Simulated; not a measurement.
AlCl$_{2}$H$_{2}$N···HCl

```xyz
8

Al   -1.0163   -0.0158   -0.4862
N     0.2940   -1.0074    0.4119
Cl   -0.9668    0.0676   -2.5988
Cl   -2.5173    0.9544    0.6445
H     1.6202    0.8845    0.5430
Cl    1.6647    2.1643    0.2220
H     0.1127   -1.3248    1.3629
H     0.8089   -1.7225   -0.0992
```

Not at a stationary point (largest force 1.5 eV/Å).

Computed with RKS B3LYP/cc-pVDZ.

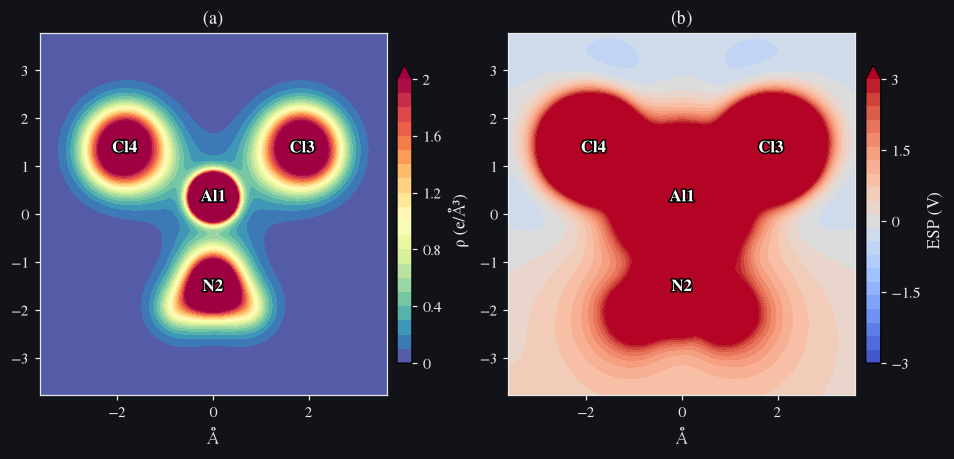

Figure 1. (a) electron density; (b) electrostatic potential on the plane of atoms Cl3, Al1 and Cl4.

Q: What does the map show?

A: The section cuts through Al, N and Cl sites. Al–N (1.87 Å): the density is about 0.68 e/Å³ at the midpoint. Al–Cl (2.11 Å): ρ at the midpoint is about 0.68 e/Å³. Outside the dense part of the complex the potential is most negative (−0.5 V) near Cl3 and Cl4.

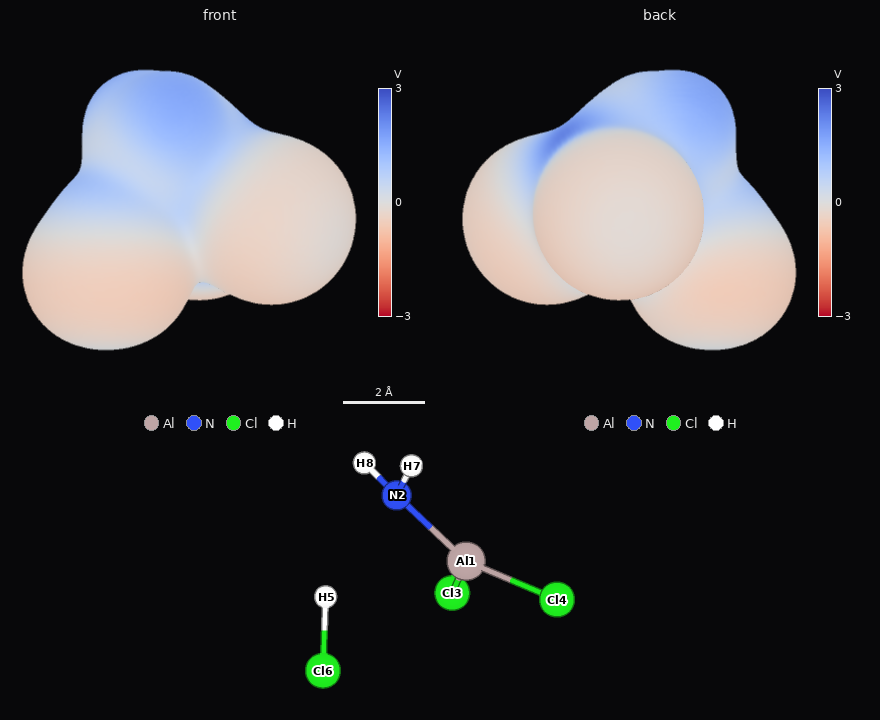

Figure 2. The electrostatic potential painted on the density surface at 0.001 e/bohr³, seen from the front and from behind; red is negative and blue positive. The bare structure is drawn below in the same view.

Q: Which sites attract a positive test charge, and which a negative one?

A: A positive charge is drawn to the negative regions and a negative charge to the positive ones. The most negative region (about −0.5 V) lies over Cl6, the most positive (about +2.0 V) over Al1.

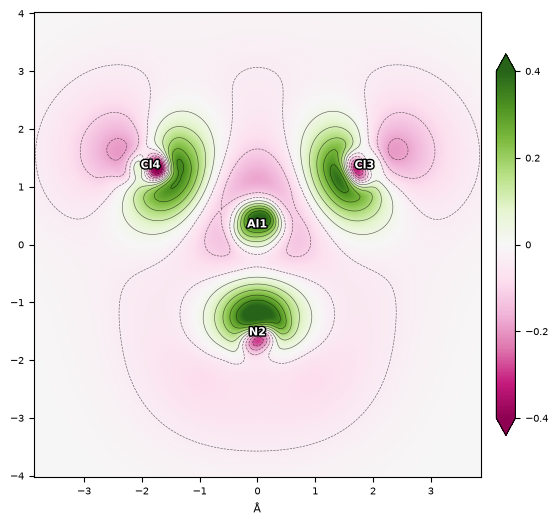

Figure 3. The LUMO on the plane of atoms Cl3, Al1 and Cl4 (values in Å⁻³ᐟ²; the overall sign is arbitrary).

Q: What is the character of this orbital?

A: Its weight (Hirshfeld) is mainly on Al1 (about 50 %), Cl3 (about 15 %), Cl4 (about 15 %) and N2 (about 10 %). Its energy is −1.17 eV.

The B3LYP/cc-pVDZ relaxation behind this (8 atoms in its input) took 15 s of wall time on 2 threads of Intel Xeon 6975P-C (Granite Rapids), with a peak memory of 0.28 GiB. Launch command: `dft run input.yaml --threads 2 --pin off --max-ram 3072MiB --backend cpu --events-out ev --progress --plain --runs-dir out`. The host was shared with other jobs. The program was a development build.
